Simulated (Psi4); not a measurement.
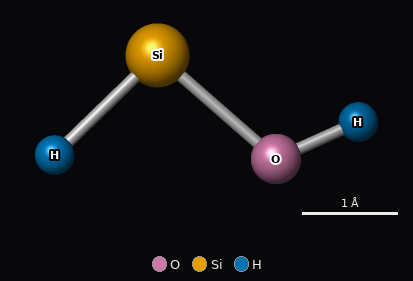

The structure as given in the input (ball-and-stick view, seen at a tilt).

## Single-point calculation, with input and output: SiH₂O

The run: single-point calculation of SiH₂O, SMILES O[SiH]. Method and program: CCSD(T)/def2-TZVPP, RHF (Psi4 1.11).

The geometry was optimised with PBE0/def2-TZVP.

## Input (calc.py)
```python
import psi4

psi4.set_memory(3300000000)
psi4.set_num_threads(2)
psi4.core.set_output_file('h2osi.out', False)

geom = psi4.geometry("""
O      0.10854776    -1.28413126     0.41381412
Si     0.48224488     1.77390103    -0.14994221
H      1.36861147    -1.99614794     1.51052612
H     -1.84316894     1.97083506    -1.86245738
units bohr
symmetry c1
""")

psi4.set_options({
    'basis': 'def2-TZVPP',
    'scf_type': 'df',
    'num_frozen_docc': 6,
    'cc_type': 'df',
})

E = psi4.energy("ccsd(t)")
print(f'total energy {E:.8f} hartree = {E * 27.211386:.5f} eV')
```

Machine: 2 threads of AMD EPYC (Zen 3), 189 GiB of memory available, shared host.

Launched with:
```bash
python calc.py
```

## Log
```
For method 'CCSD(T)', SCF Algorithm Type (re)set to DISK_DF.

   => Loading Basis Set <=

    Name: DEF2-TZVPP
    Role: ORBITAL
    Keyword: BASIS

         ---------------------------------------------------------
                                   SCF
                              RHF Reference
                        2 Threads,   3147 MiB Core
         ---------------------------------------------------------

  ==> Geometry <==

    Molecular point group: c1
    Full point group: C1

    Geometry (in Bohr), charge = 0, multiplicity = 1:

       Center              X                  Y                   Z               Mass
    ------------   -----------------  -----------------  -----------------  -----------------
         O           -0.212184474885    -1.916112201072     0.368816792773    15.994914619570
         SI           0.161512645115     1.141920088928    -0.194939537227    27.976926534650
         H            1.047879235115    -2.628128881072     1.465528792773     1.007825032230
         H           -2.163901174885     1.338854118928    -1.907454707227     1.007825032230

  Running in c1 symmetry.

  Rotational constants: A =      5.79614  B =      0.54760  C =      0.50033 [cm^-1]
  Rotational constants: A = 173763.80667  B =  16416.58617  C =  14999.49007 [MHz]
  Nuclear repulsion =   50.296191103845203

  Charge       = 0
  Multiplicity = 1
  Electrons    = 24
  Nalpha       = 12
  Nbeta        = 12

  ==> Algorithm <==

  SCF Algorithm Type is DISK_DF.
  DIIS enabled.
  MOM disabled.
  Fractional occupation disabled.
  Guess Type is SAD.
  Energy threshold   = 1.00e-08
  Density threshold  = 1.00e-08
  Integral threshold = 1.00e-12

  ==> Primary Basis <==

  Basis Set: DEF2-TZVPP
    Blend: DEF2-TZVPP
    Number of shells: 37
    Number of basis functions: 101
    Number of Cartesian functions: 114
    Spherical Harmonics?: true
    Max angular momentum: 3

   => Loading Basis Set <=

    Name: (DEF2-TZVPP AUX)
    Role: JKFIT
    Keyword: DF_BASIS_SCF

  ==> Integral Setup <==

  ==> DiskDFJK: Density-Fitted J/K Matrices <==

    J tasked:                  Yes
    K tasked:                  Yes
    wK tasked:                  No
    Integrals threads:           2
    Memory [MiB]:             2360
    Algorithm:                Core
    Integral Cache:           SAVE
    Schwarz Cutoff:          1E-12
    Fitting Condition:       1E-10

   => Auxiliary Basis Set <=

  Basis Set: (DEF2-TZVPP AUX)
    Blend: DEF2-UNIVERSAL-JKFIT
    Number of shells: 75
    Number of basis functions: 241
    Number of Cartesian functions: 288
    Spherical Harmonics?: true
    Max angular momentum: 4

  Minimum eigenvalue in the overlap matrix is 2.2132442248E-03.
  Reciprocal condition number of the overlap matrix is 4.0468128136E-04.
    Using symmetric orthogonalization.

  ==> Pre-Iterations <==

  SCF Guess: Superposition of Atomic Densities via on-the-fly atomic UHF (no occupation information).

   -------------------------
    Irrep   Nso     Nmo
   -------------------------
     A        101     101
   -------------------------
    Total     101     101
   -------------------------

  ==> Iterations <==

                           Total Energy        Delta E     RMS |[F,P]|

   @DF-RHF iter SAD:  -364.17738855815293   -3.64177e+02   0.00000e+00
   @DF-RHF iter   1:  -364.91411421605409   -7.36726e-01   4.54372e-03 DIIS/ADIIS
   @DF-RHF iter   2:  -364.95880587488784   -4.46917e-02   3.20349e-03 DIIS/ADIIS
   @DF-RHF iter   3:  -364.99353401088155   -3.47281e-02   3.11762e-04 DIIS/ADIIS
   @DF-RHF iter   4:  -364.99419465719484   -6.60646e-04   7.47296e-05 DIIS
   @DF-RHF iter   5:  -364.99424987299352   -5.52158e-05   1.57781e-05 DIIS
   @DF-RHF iter   6:  -364.99425394830143   -4.07531e-06   4.16898e-06 DIIS
   @DF-RHF iter   7:  -364.99425428428822   -3.35987e-07   1.27680e-06 DIIS
   @DF-RHF iter   8:  -364.99425431927295   -3.49847e-08   3.17256e-07 DIIS
   @DF-RHF iter   9:  -364.99425432152191   -2.24895e-09   8.59231e-08 DIIS
   @DF-RHF iter  10:  -364.99425432165361   -1.31706e-10   2.05000e-08 DIIS
   @DF-RHF iter  11:  -364.99425432166004   -6.42331e-12   4.11128e-09 DIIS
  Energy and wave function converged.

  ==> Post-Iterations <==

    Orbital Energies [Eh]
    ---------------------

    Doubly Occupied:

       1A    -68.802158     2A    -20.574550     3A     -6.147104
       4A     -4.250146     5A     -4.249718     6A     -4.248449
       7A     -1.352533     8A     -0.747036     9A     -0.604753
      10A     -0.534282    11A     -0.533628    12A     -0.331575

    Virtual:

      13A      0.038878    14A      0.103728    15A      0.179582
      16A      0.183497    17A      0.265718    18A      0.314922
      19A      0.333800    20A      0.345753    21A      0.377372
      22A      0.413555    23A      0.439242    24A      0.448115
      25A      0.546301    26A      0.595432    27A      0.656446
      28A      0.672733    29A      0.717837    30A      0.751251
      31A      0.869148    32A      0.894987    33A      0.993438
      34A      0.999299    35A      1.066062    36A      1.105368
      37A      1.145654    38A      1.154239    39A      1.165142
      40A      1.242189    41A      1.254423    42A      1.333060
      43A      1.333957    44A      1.364004    45A      1.452545
      46A      1.456168    47A      1.515680    48A      1.518638
      49A      1.589603    50A      1.660210    51A      1.702472
      52A      1.866507    53A      2.076664    54A      2.148811
      55A      2.195772    56A      2.247305    57A      2.376480
      58A      2.760217    59A      2.980766    60A      3.050506
      61A      3.245255    62A      3.472574    63A      3.523439
      64A      3.600216    65A      3.615563    66A      3.669086
      67A      3.758239    68A      3.795918    69A      3.831195
      70A      3.929180    71A      4.038366    72A      4.134367
      73A      4.228249    74A      4.284860    75A      4.314134
      76A      4.365558    77A      4.592064    78A      4.736647
      79A      4.779247    80A      4.864152    81A      4.865869
      82A      5.069376    83A      5.260748    84A      5.542299
      85A      5.658904    86A      5.658949    87A      5.882087
      88A      5.938480    89A      6.610522    90A      6.911103
      91A      6.927561    92A      7.007179    93A      7.039025
      94A      7.043101    95A      7.117585    96A      7.137719
      97A      7.461022    98A      7.703120    99A      7.894321
     100A     11.610651   101A     45.182296

    Final Occupation by Irrep:
              A
    DOCC [    12 ]
    NA   [    12 ]
    NB   [    12 ]

  @DF-RHF Final Energy:  -364.99425432166004

   => Energetics <=

    Nuclear Repulsion Energy =             50.2961911038452030
    One-Electron Energy =                -605.8290263895615908
    Two-Electron Energy =                 190.5385809640563366
    Total Energy =                       -364.9942543216600370

Computation Completed

Properties will be evaluated at   0.000000,   0.000000,   0.000000 [a0]

Properties computed using the SCF density matrix

 Multipole Moments:

 ------------------------------------------------------------------------------------
     Multipole            Electronic (a.u.)      Nuclear  (a.u.)        Total (a.u.)
 ------------------------------------------------------------------------------------

 L = 1.  Multiply by 2.5417464519 to convert [e a0] to [Debye]
 Dipole X            :          0.9112933           -0.5523207            0.3589726
 Dipole Y            :          0.5308529           -0.6312911           -0.1004382
 Dipole Z            :          0.5052006           -0.2205451            0.2846555
 Magnitude           :                                                    0.4690180

 ------------------------------------------------------------------------------------

	total time  =          6 seconds =       0.10 minutes
  Constructing Basis Sets for FNOCC...

   => Loading Basis Set <=

    Name: (DEF2-TZVPP AUX)
    Role: JKFIT
    Keyword: DF_BASIS_SCF

   => Loading Basis Set <=

    Name: (DEF2-TZVPP AUX)
    Role: RIFIT
    Keyword: DF_BASIS_CC

        *******************************************************
        *                                                     *
        *                       DF-CCSD                       *
        *                 Density-fitted CCSD                 *
        *                                                     *
        *                                                     *
        *******************************************************

  ==> 3-index integrals <==

 => Primary Basis Set <=

  Basis Set: DEF2-TZVPP
    Blend: DEF2-TZVPP
    Number of shells: 37
    Number of basis functions: 101
    Number of Cartesian functions: 114
    Spherical Harmonics?: true
    Max angular momentum: 3

 => Auxiliary Basis Set <=

  Basis Set: (DEF2-TZVPP AUX)
    Blend: DEF2-TZVPP-RI
    Number of shells: 75
    Number of basis functions: 259
    Number of Cartesian functions: 322
    Spherical Harmonics?: true
    Max angular momentum: 4

  DFTensor Memory: Qso construction needs 0.040 GiB; user supplied 2.920 GiB.
    Number of auxiliary functions:         259

  ==> Memory <==

        Total memory available:              3.073 [GiB]
        CCSD memory requirements:            0.043 [GiB]
            3-index integrals:               0.016 [GiB]
            CCSD intermediates:              0.027 [GiB]
        (T) algorithm:                       0.004 [GiB] (low-memory)

  ==> Input parameters <==

        Freeze core orbitals?                 yes
        Use frozen natural orbitals?           no
        r_convergence:                  1.000e-07
        e_convergence:                  1.000e-06
        Number of DIIS vectors:                 8
        Number of frozen core orbitals:         6
        Number of active occupied orbitals:     6
        Number of active virtual orbitals:     89
        Number of frozen virtual orbitals:      0

  Begin singles and doubles coupled cluster iterations

   Iter  DIIS          Energy       d(Energy)          |d(T)|     time
      0   0 1   -0.3477661317   -0.3477661317    0.2926363651        0
      1   1 1   -0.3545799904   -0.0068138586    0.0692934876        3
      2   2 1   -0.3653050248   -0.0107250345    0.0279815705        4
      3   3 1   -0.3685279130   -0.0032228882    0.0142532478        4
      4   4 1   -0.3681262696    0.0004016434    0.0038507496        3
      5   5 1   -0.3681961272   -0.0000698577    0.0015968257        4
      6   6 1   -0.3682061810   -0.0000100538    0.0004540977        4
      7   7 1   -0.3681918958    0.0000142852    0.0001680059        5
      8   8 1   -0.3681934283   -0.0000015326    0.0000600088        3
      9   8 2   -0.3681945831   -0.0000011548    0.0000193977        5
     10   8 3   -0.3681939774    0.0000006056    0.0000074452        4
     11   8 4   -0.3681942701   -0.0000002927    0.0000032493        5
     12   8 5   -0.3681941890    0.0000000811    0.0000010503        3
     13   8 6   -0.3681942269   -0.0000000379    0.0000004363        5
     14   8 7   -0.3681942387   -0.0000000117    0.0000001698        5
     15   8 8   -0.3681942387    0.0000000000    0.0000000631        5

  CCSD iterations converged!

        T1 diagnostic:                        0.015982796171
        D1 diagnostic:                        0.040991439063

        OS MP2 correlation energy:           -0.269227792698
        SS MP2 correlation energy:           -0.078538339043
        MP2 correlation energy:              -0.347766131741
      * MP2 total energy:                  -365.342020453401

        OS CCSD correlation energy:          -0.297882269305
        SS CCSD correlation energy:          -0.070311969372
        CCSD correlation energy:             -0.368194238677
      * CCSD total energy:                 -365.362448560337

  Total time for CCSD iterations:     100.05 s (user)
                                        3.58 s (system)
                                          63 s (total)

  Time per iteration:                   6.67 s (user)
                                        0.24 s (system)
                                        4.20 s (total)

	total time  =         65 seconds =       1.08 minutes

        *******************************************************
        *                                                     *
        *                      CCSD(T)                        *
        *                                                     *
        *******************************************************

        Using low-memory algorithm.

        num_threads:                      2
        available memory:        3147.13 mb
        memory requirements:        4.52 mb

        Number of abc combinations: 121485

        Computing (T) correction...

        % complete  total time
              10.0         4 s
              20.0         7 s
              30.0        12 s
              40.0        16 s
              50.0        20 s
              60.0        24 s
              70.0        28 s
              80.0        30 s
              90.0        32 s

        (T) energy                            -0.013316236229

        CCSD(T) correlation energy            -0.381510474906
      * CCSD(T) total energy                -365.375764796566

	total time  =         34 seconds =       0.57 minutes

	total time  =         34 seconds =       0.57 minutes
```

## Standard output
```
total energy -365.37576480 hartree = -9942.38097 eV
```

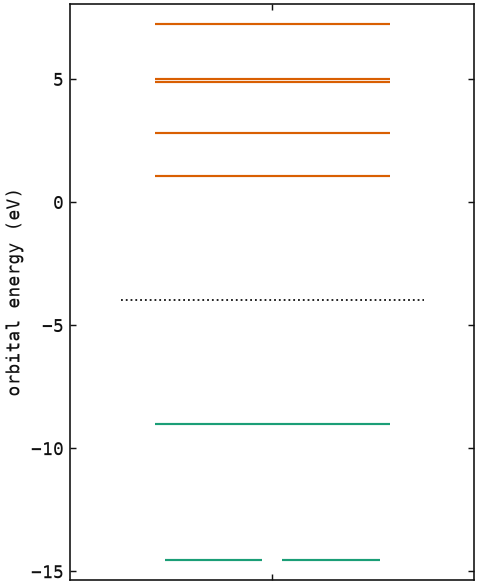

Orbital energies near the frontier (SCF reference); the dotted line parts filled from empty levels, and levels within 0.02 eV of each other stand side by side. Highest filled −9.02 eV, lowest empty 1.06 eV, 10.08 eV apart.

## Results in brief

```json
{"quantity": "outcome", "value": "converged"}
{"quantity": "total energy", "value": "−365.375765 hartree"}
{"quantity": "SCF energy", "value": "−364.994254 hartree"}
{"quantity": "MP2 energy", "value": "−365.342020 hartree"}
{"quantity": "CCSD energy", "value": "−365.362449 hartree"}
{"quantity": "correlation energy", "value": "−0.381510 hartree"}
{"quantity": "(T) correction", "value": "−0.013316 hartree"}
{"quantity": "basis functions", "value": "101"}
{"quantity": "T1 diagnostic", "value": "0.016"}
{"quantity": "HOMO of the SCF reference", "value": "−9.02 eV"}
{"quantity": "LUMO of the SCF reference", "value": "1.06 eV"}
{"quantity": "wall time", "value": "1.9 min (CPU time 3.2 min)"}
{"quantity": "peak memory", "value": "0.25 GiB"}
```
